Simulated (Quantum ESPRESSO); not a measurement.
# HfO2 (Fm-3m): a volume series of phonon spectra, part 5 of 8

Aim: how the vibrations of HfO2 shift with volume, and the expansion that follows.

Quantum ESPRESSO 7.5; DFT LDA, scalar-relativistic, plane waves, GBRV ultrasoft pseudopotentials.

So far. Step 4 (Self-consistent run): On a basis chosen for the relaxed cell the pressure is -0.005 GPa, small enough for phonons. Step 5 (Zone-centre response): The Born charges sum to zero within 0.0011 e; the rest is removed before use. Acoustic frequencies in this log differ from zero by the error of the sum rule, which ph.x does not impose.

## 6. A displaced supercell

System of this step: HfO2. Symmetry: Imm2, No. 44, orthorhombic system. The conventional cell has a = 7.056 Å, b = 9.979 Å, c = 7.056 Å, α = 90.00°, β = 90.00°, γ = 90.00°. Hf has 8 O at 2.14 to 2.18 Å nearest. Nearest to Hf lie 8 O at 2.16 Å. Hf has 8 O at 2.16 Å nearest. Nearest to O lie 4 Hf at 2.14 to 2.16 Å. Farther neighbours and most contacts between anions are not listed.

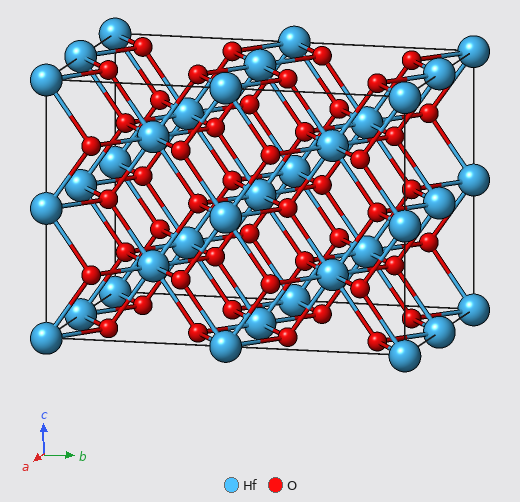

The cell of this step (hafnium blue, oxygen red). Some periodic images of atoms are drawn too.

disp-00001.in

```
&control
   calculation = 'scf'
   prefix = 'x'
   outdir = './tmp'
   pseudo_dir = './pseudo'
   tprnfor = .true.
   disk_io = 'none'
/
&system
   ibrav = 0
   nat = 24
   ntyp = 2
   ecutwfc = 45.0
   ecutrho = 270.0
   occupations = 'fixed'
   nbnd = 98
/
&electrons
   conv_thr = 1.0d-11
   mixing_beta = 0.7
   electron_maxstep = 100
/
ATOMIC_SPECIES
 Hf    178.4900  Hf.upf
 O      15.9990  O.upf
CELL_PARAMETERS angstrom
     0.000000000    4.989262448    4.989262448
     4.989262448    0.000000000    4.989262448
     4.989262448    4.989262448    0.000000000
ATOMIC_POSITIONS crystal
 Hf     0.002834514   0.000000000   0.000000000
 Hf     0.500000000   0.000000000   0.000000000
 Hf     0.000000000   0.500000000   0.000000000
 Hf     0.500000000   0.500000000   0.000000000
 Hf     0.000000000   0.000000000   0.500000000
 Hf     0.500000000   0.000000000   0.500000000
 Hf     0.000000000   0.500000000   0.500000000
 Hf     0.500000000   0.500000000   0.500000000
 O      0.125000000   0.125000000   0.125000000
 O      0.625000000   0.125000000   0.125000000
 O      0.125000000   0.625000000   0.125000000
 O      0.625000000   0.625000000   0.125000000
 O      0.125000000   0.125000000   0.625000000
 O      0.625000000   0.125000000   0.625000000
 O      0.125000000   0.625000000   0.625000000
 O      0.625000000   0.625000000   0.625000000
 O      0.375000000   0.375000000   0.375000000
 O      0.875000000   0.375000000   0.375000000
 O      0.375000000   0.875000000   0.375000000
 O      0.875000000   0.875000000   0.375000000
 O      0.375000000   0.375000000   0.875000000
 O      0.875000000   0.375000000   0.875000000
 O      0.375000000   0.875000000   0.875000000
 O      0.875000000   0.875000000   0.875000000
K_POINTS automatic
 3 3 3 0 0 0
```

The run is started by

```
$ OMP_NUM_THREADS=1 mpirun -n 4 pw.x -nk 4 -in disp-00001.in > disp-00001.out
```

What it wrote:

```text
[banner, memory and clock lines left out]
Program PWSCF v.7.5

     Message from routine setup:
     using ibrav=0 with symmetry is DISCOURAGED, use correct ibrav instead

     G-vector sticks info

     bravais-lattice index     =            0
     lattice parameter (alat)  =      13.3337  a.u.
     unit-cell volume          =    1676.2379 (a.u.)^3
     number of atoms/cell      =           24
     number of atomic types    =            2
     number of electrons       =       192.00
     number of Kohn-Sham states=           98
     kinetic-energy cutoff     =      45.0000  Ry
     charge density cutoff     =     270.0000  Ry
     scf convergence threshold =      1.0E-11
     mixing beta               =       0.7000
     number of iterations used =            8  plain     mixing
     Exchange-correlation= SLA  PZ   NOGX NOGC
                           (   1   1   0   0   0   0   0)

     celldm(1)=  13.333686  celldm(2)=   0.000000  celldm(3)=   0.000000
     celldm(4)=   0.000000  celldm(5)=   0.000000  celldm(6)=   0.000000

     crystal axes: (cart. coord. in units of alat)
               a(1) = (   0.000000   0.707107   0.707107 )
               a(2) = (   0.707107   0.000000   0.707107 )
               a(3) = (   0.707107   0.707107   0.000000 )

     reciprocal axes: (cart. coord. in units 2 pi/alat)
               b(1) = ( -0.707107  0.707107  0.707107 )
               b(2) = (  0.707107 -0.707107  0.707107 )
               b(3) = (  0.707107  0.707107 -0.707107 )

     PseudoPot. # 1 for Hf read from file:
     ./pseudo/Hf.upf
     Pseudo is Ultrasoft + core correction, Zval = 12.0
     Using radial grid of  921 points,  8 beta functions with:
                l(1) =   0
                l(2) =   0
                l(3) =   0
                l(4) =   1
                l(5) =   1
                l(6) =   2
                l(7) =   2
                l(8) =   3
     Q(r) pseudized with  6 coefficients,  rinner =    1.200   1.200   1.200
                                                       1.200   1.200   1.200
                                                       1.200

     PseudoPot. # 2 for O  read from file:
     ./pseudo/O.upf
     Pseudo is Ultrasoft + core correction, Zval =  6.0
     Using radial grid of  737 points,  5 beta functions with:
                l(1) =   0
                l(2) =   0
                l(3) =   1
                l(4) =   1
                l(5) =   2
     Q(r) pseudized with  8 coefficients,  rinner =    0.900   0.900   0.900
                                                       0.900   0.900

     atomic species   valence    mass     pseudopotential
     Hf               12.00   178.49000     Hf( 1.00)
     O                 6.00    15.99900     O ( 1.00)

      4 Sym. Ops. (no inversion) found

   Cartesian axes

     site n.     atom                  positions (alat units)
         1        Hf     tau(   1) = (   0.0000000   0.0020043   0.0020043  )
         2        Hf     tau(   2) = (   0.0000000   0.3535534   0.3535534  )
         3        Hf     tau(   3) = (   0.3535534   0.0000000   0.3535534  )
         4        Hf     tau(   4) = (   0.3535534   0.3535534   0.7071068  )
         5        Hf     tau(   5) = (   0.3535534   0.3535534   0.0000000  )
         6        Hf     tau(   6) = (   0.3535534   0.7071068   0.3535534  )
         7        Hf     tau(   7) = (   0.7071068   0.3535534   0.3535534  )
         8        Hf     tau(   8) = (   0.7071068   0.7071068   0.7071068  )
         9        O      tau(   9) = (   0.1767767   0.1767767   0.1767767  )
        10        O      tau(  10) = (   0.1767767   0.5303301   0.5303301  )
        11        O      tau(  11) = (   0.5303301   0.1767767   0.5303301  )
        12        O      tau(  12) = (   0.5303301   0.5303301   0.8838835  )
        13        O      tau(  13) = (   0.5303301   0.5303301   0.1767767  )
        14        O      tau(  14) = (   0.5303301   0.8838835   0.5303301  )
        15        O      tau(  15) = (   0.8838835   0.5303301   0.5303301  )
        16        O      tau(  16) = (   0.8838835   0.8838835   0.8838835  )
        17        O      tau(  17) = (   0.5303301   0.5303301   0.5303301  )
        18        O      tau(  18) = (   0.5303301   0.8838835   0.8838835  )
        19        O      tau(  19) = (   0.8838835   0.5303301   0.8838835  )
        20        O      tau(  20) = (   0.8838835   0.8838835   1.2374369  )
        21        O      tau(  21) = (   0.8838835   0.8838835   0.5303301  )
        22        O      tau(  22) = (   0.8838835   1.2374369   0.8838835  )
        23        O      tau(  23) = (   1.2374369   0.8838835   0.8838835  )
        24        O      tau(  24) = (   1.2374369   1.2374369   1.2374369  )

     number of k points=     8
                       cart. coord. in units 2pi/alat
        k(    1) = (   0.0000000   0.0000000   0.0000000), wk =   0.0740741
        k(    2) = (   0.2357023   0.2357023  -0.2357023), wk =   0.2962963
        k(    3) = (   0.4714045   0.0000000  -0.0000000), wk =   0.1481481
        k(    4) = (  -0.0000000  -0.4714045   0.4714045), wk =   0.1481481
        k(    5) = (   0.2357023   0.2357023   0.2357023), wk =   0.2962963
        k(    6) = (  -0.0000000   0.4714045   0.0000000), wk =   0.2962963
        k(    7) = (  -0.4714045  -0.0000000  -0.4714045), wk =   0.5925926
        k(    8) = (   0.0000000   0.4714045   0.4714045), wk =   0.1481481

     Dense  grid:   125373 G-vectors     FFT dimensions: (  72,  72,  72)

     Smooth grid:    68681 G-vectors     FFT dimensions: (  60,  60,  60)

     Initial potential from superposition of free atoms

     starting charge     176.0000, renormalised to     192.0000

     negative rho (up, down):  9.495E-01 0.000E+00
     Starting wfcs are  168 randomized atomic wfcs

     per-process dynamical memory:   162.1 Mb

     Self-consistent Calculation

     iteration #  1     ecut=    45.00 Ry     beta= 0.70
     Davidson diagonalization with overlap
     ethr =  1.00E-02,  avg # of iterations =  2.0

     negative rho (up, down):  8.925E-01 0.000E+00

     total energy              =   -1786.87908734 Ry
     estimated scf accuracy    <       8.09083020 Ry

     iteration #  2     ecut=    45.00 Ry     beta= 0.70
     Davidson diagonalization with overlap
     ethr =  4.21E-03,  avg # of iterations =  3.0

     negative rho (up, down):  9.131E-01 0.000E+00

     total energy              =   -1788.39095066 Ry
     estimated scf accuracy    <       3.40398957 Ry

     iteration #  3     ecut=    45.00 Ry     beta= 0.70
     Davidson diagonalization with overlap
     ethr =  1.77E-03,  avg # of iterations =  2.5

[...]
total energy              =   -1789.27226970 Ry
     estimated scf accuracy    <       0.00000571 Ry

     iteration # 10     ecut=    45.00 Ry     beta= 0.70
     Davidson diagonalization with overlap
     ethr =  2.97E-09,  avg # of iterations =  2.0

     negative rho (up, down):  9.315E-01 0.000E+00

     total energy              =   -1789.27226899 Ry
     estimated scf accuracy    <       0.00000356 Ry

     iteration # 11     ecut=    45.00 Ry     beta= 0.70
     Davidson diagonalization with overlap
     ethr =  1.85E-09,  avg # of iterations =  2.0

     negative rho (up, down):  9.315E-01 0.000E+00

     total energy              =   -1789.27226873 Ry
     estimated scf accuracy    <       0.00000107 Ry

     iteration # 12     ecut=    45.00 Ry     beta= 0.70
     Davidson diagonalization with overlap
     ethr =  5.57E-10,  avg # of iterations =  4.0

     negative rho (up, down):  9.315E-01 0.000E+00

     total energy              =   -1789.27226905 Ry
     estimated scf accuracy    <       0.00000004 Ry

     iteration # 13     ecut=    45.00 Ry     beta= 0.70
     Davidson diagonalization with overlap
     ethr =  2.24E-11,  avg # of iterations =  5.9

     negative rho (up, down):  9.315E-01 0.000E+00

     total energy              =   -1789.27226904 Ry
     estimated scf accuracy    <       0.00000002 Ry

     iteration # 14     ecut=    45.00 Ry     beta= 0.70
     Davidson diagonalization with overlap
     ethr =  1.26E-11,  avg # of iterations =  4.0

     negative rho (up, down):  9.315E-01 0.000E+00

     total energy              =   -1789.27226905 Ry
     estimated scf accuracy    <          3.2E-09 Ry

     iteration # 15     ecut=    45.00 Ry     beta= 0.70
     Davidson diagonalization with overlap
     ethr =  1.69E-12,  avg # of iterations =  2.8

     negative rho (up, down):  9.315E-01 0.000E+00

     total energy              =   -1789.27226905 Ry
     estimated scf accuracy    <          3.6E-10 Ry

     iteration # 16     ecut=    45.00 Ry     beta= 0.70
     Davidson diagonalization with overlap
     ethr =  1.90E-13,  avg # of iterations =  6.0

     negative rho (up, down):  9.315E-01 0.000E+00

     total energy              =   -1789.27226905 Ry
     estimated scf accuracy    <          6.4E-11 Ry

     iteration # 17     ecut=    45.00 Ry     beta= 0.70
     Davidson diagonalization with overlap
     ethr =  1.00E-13,  avg # of iterations =  3.0

     negative rho (up, down):  9.315E-01 0.000E+00

     total energy              =   -1789.27226905 Ry
     estimated scf accuracy    <          1.3E-11 Ry

     iteration # 18     ecut=    45.00 Ry     beta= 0.70
     Davidson diagonalization with overlap
     ethr =  1.00E-13,  avg # of iterations =  2.0

     negative rho (up, down):  9.315E-01 0.000E+00

     End of self-consistent calculation

          k = 0.0000 0.0000 0.0000 (  8609 PWs)   bands (ev):

   -47.8491 -47.8302 -47.8302 -47.8302 -47.8298 -47.8239 -47.8239 -47.8235
   -16.9948 -16.9947 -16.9945 -16.9655 -16.9654 -16.9652 -16.9651 -16.5675
   -16.5674 -16.5674 -16.5674 -16.5673 -16.5672 -16.4717 -16.4716 -16.4716
   -16.4716 -16.4716 -16.4716 -16.4715 -16.4713 -16.4073 -16.4072 -16.4072
    -5.8757  -4.5345  -4.5343  -4.5330  -4.5330  -3.9616  -3.9602  -3.9592
    -3.3359  -3.3351  -3.3348  -3.1697  -3.1697  -3.1689  -3.1684  -2.4469
     5.9811   5.9812   5.9814   7.1781   7.1782   7.1784   8.2579   8.2579
     8.2580   8.2585   8.2586   8.2591   8.2592   8.2593   9.2875   9.2877
     9.2878   9.2880   9.2881   9.2883   9.7324   9.7340   9.7342   9.7345
    10.0183  10.0184  10.0188  10.0190  10.9860  10.9868  10.9868  10.9870
    10.9874  10.9874  10.9876  10.9877  11.2535  11.2537  11.2538  11.2539
    11.2541  11.2544  12.2473  12.2478  12.2481  12.8875  12.8876  12.8883
    16.6355  16.6357

          k = 0.2357 0.2357-0.2357 (  8531 PWs)   bands (ev):

   -47.8444 -47.8349 -47.8286 -47.8286 -47.8283 -47.8255 -47.8255 -47.8251
   -16.9214 -16.9212 -16.9210 -16.9123 -16.9118 -16.9117 -16.8349 -16.6187
   -16.6170 -16.6153 -16.5656 -16.5642 -16.5626 -16.5564 -16.5436 -16.5434
   -16.5433 -16.4959 -16.4958 -16.4957 -16.4555 -16.4555 -16.4233 -16.4233
[...]
17.1176  17.1300

          k = 0.4714 0.0000-0.0000 (  8548 PWs)   bands (ev):

[...]
17.1095  17.1444

          k =-0.0000-0.4714 0.4714 (  8522 PWs)   bands (ev):

[...]
17.2696  17.2844

          k = 0.2357 0.2357 0.2357 (  8531 PWs)   bands (ev):

[...]
17.1201  17.1259

          k =-0.0000 0.4714 0.0000 (  8548 PWs)   bands (ev):

[...]
17.1094  17.1441

          k =-0.4714-0.0000-0.4714 (  8522 PWs)   bands (ev):

[...]
17.2696  17.2851

          k = 0.0000 0.4714 0.4714 (  8522 PWs)   bands (ev):

[...]
-4.9070  -4.6126  -4.6120  -4.0118  -4.0053  -3.8723  -3.8684  -3.8638
    -3.6139  -3.5989  -3.5247  -3.5225  -3.5113  -3.3241  -3.3238  -3.1533
     7.1448   7.5768   7.5782   7.5991   7.6041   7.6144   7.7175   7.7189
     7.9314   7.9324   7.9904   7.9975   8.0146   8.1758   8.1761   8.4926
     8.9231   8.9240   8.9466   8.9481   9.1390   9.4862   9.5597   9.5603
     9.8216   9.8242   9.9952  10.2357  10.3804  10.3807  10.6924  10.8005
    10.8017  11.2427  11.2438  11.6025  11.6042  11.6173  11.7353  11.7388
    11.8662  11.8679  11.9762  11.9805  12.0649  12.0655  12.2068  12.3096
    17.2698  17.2855

     highest occupied, lowest unoccupied level (ev):    12.8883   16.6355

!    total energy              =   -1789.27226905 Ry
     estimated scf accuracy    <          9.7E-12 Ry

     The total energy is the sum of the following terms:
     one-electron contribution =    -179.97923643 Ry
     hartree contribution      =     213.41776609 Ry
     xc contribution           =    -719.87445254 Ry
     ewald contribution        =   -1102.83634617 Ry

     convergence has been achieved in  18 iterations

     negative rho (up, down):  9.315E-01 0.000E+00

     Forces acting on atoms (cartesian axes, Ry/au):

     atom    1 type  1   force =    -0.00000000   -0.00912006   -0.00912006
     atom    2 type  1   force =     0.00000000    0.00519924    0.00519924
     atom    3 type  1   force =     0.00254667   -0.00254342    0.00265183
     atom    4 type  1   force =    -0.00254667    0.00265183   -0.00254342
     atom    5 type  1   force =     0.00254667    0.00265183   -0.00254342
     atom    6 type  1   force =    -0.00254667   -0.00254342    0.00265183
     atom    7 type  1   force =    -0.00000000    0.00010529    0.00010529
     atom    8 type  1   force =     0.00000000   -0.00020582   -0.00020582
     atom    9 type  2   force =    -0.00017970    0.00070033    0.00070033
     atom   10 type  2   force =     0.00037540    0.00048361    0.00048361
     atom   11 type  2   force =     0.00000891    0.00085682    0.00088510
     atom   12 type  2   force =     0.00000773   -0.00056600   -0.00056047
     atom   13 type  2   force =     0.00000891    0.00088510    0.00085682
     atom   14 type  2   force =     0.00000773   -0.00056047   -0.00056600
     atom   15 type  2   force =    -0.00061066    0.00005661    0.00005661
     atom   16 type  2   force =     0.00061866    0.00004626    0.00004626
     atom   17 type  2   force =     0.00061066    0.00005661    0.00005661
     atom   18 type  2   force =    -0.00061866    0.00004626    0.00004626
     atom   19 type  2   force =    -0.00000773   -0.00056600   -0.00056047
     atom   20 type  2   force =    -0.00000891    0.00085682    0.00088510
     atom   21 type  2   force =    -0.00000773   -0.00056047   -0.00056600
     atom   22 type  2   force =    -0.00000891    0.00088510    0.00085682
     atom   23 type  2   force =     0.00017970    0.00070033    0.00070033
     atom   24 type  2   force =    -0.00037540    0.00048361    0.00048361

     Total force =     0.017716     Total SCF correction =     0.000009
     Message from routine punch:
     Nothing written, as per user request (disk_io='none')
```

Run time: 2.4 min. Hardware: 4 MPI ranks of Arm Neoverse V1, shared host.

Numbers from this step:

```yaml
gap_on_the_k_mesh: 3.747 eV
```

Force by atom:

```csv
atom,x (eV/Å),y (eV/Å),z (eV/Å),size
Hf1,0.000,-0.234,-0.234,0.332
Hf2,0.000,0.134,0.134,0.189
Hf3,0.065,-0.065,0.068,0.115
Hf4,-0.065,0.068,-0.065,0.115
Hf5,0.065,0.068,-0.065,0.115
Hf6,-0.065,-0.065,0.068,0.115
Hf7,0.000,0.003,0.003,0.004
Hf8,0.000,-0.005,-0.005,0.007
O9,-0.005,0.018,0.018,0.026
O10,0.010,0.012,0.012,0.020
O11,0.000,0.022,0.023,0.032
O12,0.000,-0.015,-0.014,0.020
O13,0.000,0.023,0.022,0.032
O14,0.000,-0.014,-0.015,0.020
O15,-0.016,0.001,0.001,0.016
O16,0.016,0.001,0.001,0.016
O17,0.016,0.001,0.001,0.016
O18,-0.016,0.001,0.001,0.016
O19,0.000,-0.015,-0.014,0.020
O20,0.000,0.022,0.023,0.032
O21,0.000,-0.014,-0.015,0.020
O22,0.000,0.023,0.022,0.032
O23,0.005,0.018,0.018,0.026
O24,-0.010,0.012,0.012,0.020
```

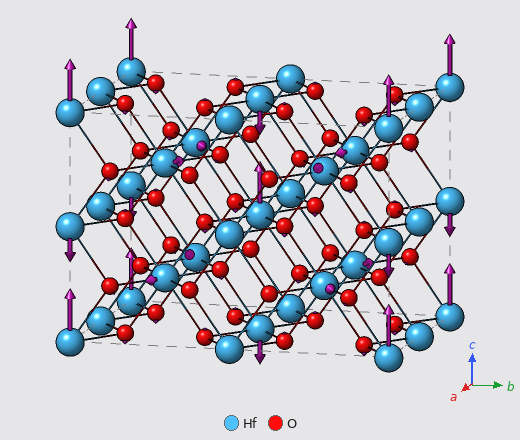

Force as arrows, the longest 0.332 eV/Å. Some periodic images of atoms are drawn too.

At this level the gap is 3.75 eV on the k-mesh of the self-consistent run, which can miss the band edges.

## 7. A displaced supercell

One atom (for the harmonic constants) or a pair of atoms (for the cubic ones) is moved by a few hundredths of an ångström; the forces on all atoms give a column of force constants. The threshold is tight because the forces are small.

disp-00002.in, as its differences from disp-00001.in of step 6:

```diff
@@ -30,3 +30,3 @@
 ATOMIC_POSITIONS crystal
- Hf     0.002834514   0.000000000   0.000000000
+ Hf     0.000000000   0.000000000   0.000000000
  Hf     0.500000000   0.000000000   0.000000000
@@ -38,3 +38,3 @@
  Hf     0.500000000   0.500000000   0.500000000
- O      0.125000000   0.125000000   0.125000000
+ O      0.127834514   0.125000000   0.125000000
  O      0.625000000   0.125000000   0.125000000
```

The run is started by

```
$ OMP_NUM_THREADS=1 mpirun -n 4 pw.x -nk 4 -in disp-00002.in > disp-00002.out
```

What it wrote:

```text
[banner, memory and clock lines left out]
Program PWSCF v.7.5

     Message from routine setup:
     using ibrav=0 with symmetry is DISCOURAGED, use correct ibrav instead

     G-vector sticks info

     bravais-lattice index     =            0
     lattice parameter (alat)  =      13.3337  a.u.
     unit-cell volume          =    1676.2379 (a.u.)^3
     number of atoms/cell      =           24
     number of atomic types    =            2
     number of electrons       =       192.00
[...]
atom    1 type  1   force =    -0.00040027    0.00048968    0.00048968
     atom    2 type  1   force =     0.00015505    0.00069261    0.00069261
     atom    3 type  1   force =     0.00000845    0.00085738    0.00088365
[...]
atom   23 type  2   force =     0.00001773   -0.00050601   -0.00050601
     atom   24 type  2   force =    -0.00002746    0.00170095    0.00170095

     Total force =     0.013041     Total SCF correction =     0.000004
     Message from routine punch:
     Nothing written, as per user request (disk_io='none')
[key lines of the parts left out:]
!    total energy              =   -1789.27230002 Ry
convergence has been achieved in  17 iterations
```

Run time: 3.4 min. Hardware: 4 MPI ranks.

(Part 5 of 8 ends here.)

[Logs are printed without paths, hosts, clocks, repeated set-up lines and the standing remarks that a program may print on its own settings, such as how far it seeks lower states.]

[Hosts, paths, dates, database ids (printed as entryN), source tags and the programs' standing remarks are cut or masked in the printed files.]

[A step with changed settings may run another functional than the one named; its input shows which.]

[Of the runs on displaced cells, only some may be shown.]
